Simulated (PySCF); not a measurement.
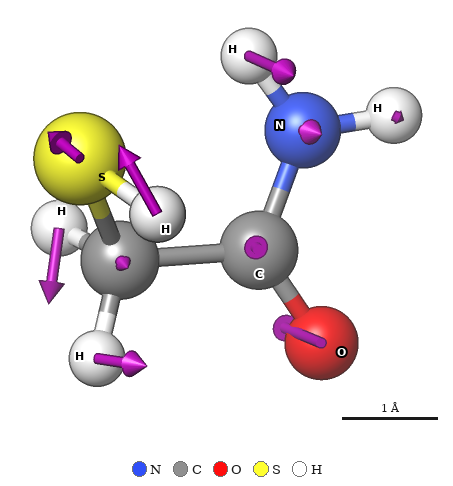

A relaxation of C2H5NOS. The starting structure is drawn; purple arrows show the displacements, 3 times their true length. The two geometries are superimposed by the best rigid fit.

A ball-and-stick model, seen from a free direction.

The start comes from GFN2-xTB.

Method: PySCF 2.14.0, density-fitted response routines, PBE0-D3(BJ)/def2-SVP geometry optimisation, gas phase. 

> What did the optimiser do to the structure, and how much energy did it gain?

The O atom moves most after the best rigid fit: 0.44 Å. Largest moves by element: O 0.44 Å, H 0.38 Å, S 0.20 Å, N 0.13 Å, C 0.11 Å. Some distances before and after: H–S 1.331 → 1.351 Å, C–H 1.091 → 1.102 Å, C–S 1.824 → 1.816 Å, H–N 1.006 → 1.013 Å. Bond angles that change, for instance: C–C–S 113.3° → 118.2°, H–C–H 109.2° → 106.4°, C–C–H 109.8° → 107.3°. Among other motions, groups turn about C–C by about 25°. After 10 geometry steps the energy has fallen by 0.065 eV. The largest force component goes from 0.67 to 0.016 eV/Å. The run took about 30 core-seconds on a shared host.
